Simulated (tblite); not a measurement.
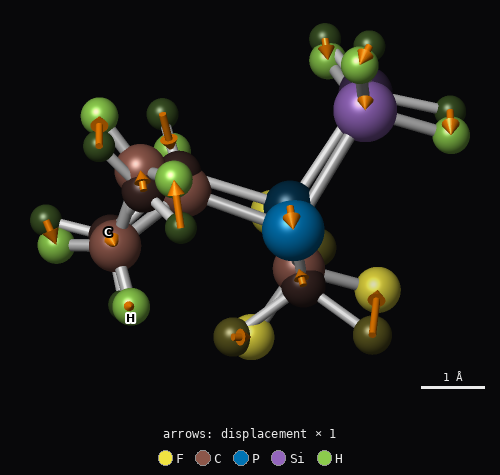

A relaxation of C₄H₈F₃PSi. The starting structure is drawn faded, the final one solid; orange arrows show the displacements, at their true length. The two geometries are superimposed by the best rigid fit.

A ball-and-stick model, seen at a tilt.

Theory: GFN2-xTB geometry optimisation, gas phase in tblite 0.8.0. 

Q: Which element moves most?

A: Fluorine: up to 1.06 Å, against 0.78 Å for hydrogen.

Q: Describe the change and its energy.

A: Over 129 geometry steps the energy falls by 0.867 eV. An F atom moves most after the best rigid fit: 1.06 Å. By element the largest moves are F 1.06 Å, H 0.78 Å, P 0.44 Å, C 0.36 Å, Si 0.33 Å. Near-neighbour distances that change, for instance: P–Si 2.199 → 2.256 Å, C–F 1.397 → 1.340 Å, C–C 1.518 → 1.491 Å, C–H 1.107 → 1.080 Å. Bond angles that change, for instance: C–P–Si 112.3° → 95.5°, C–P–C 111.8° → 95.5°, Si–P–C 107.1° → 100.4°. Among other motions, torsion angles change about C–P by about 30°.

The GFN2-xTB geometry optimisation behind this (17 atoms in its input) needed 1.1 s on one thread of Arm Neoverse V1, with a peak memory of 0.18 GiB. The host was shared with other jobs.
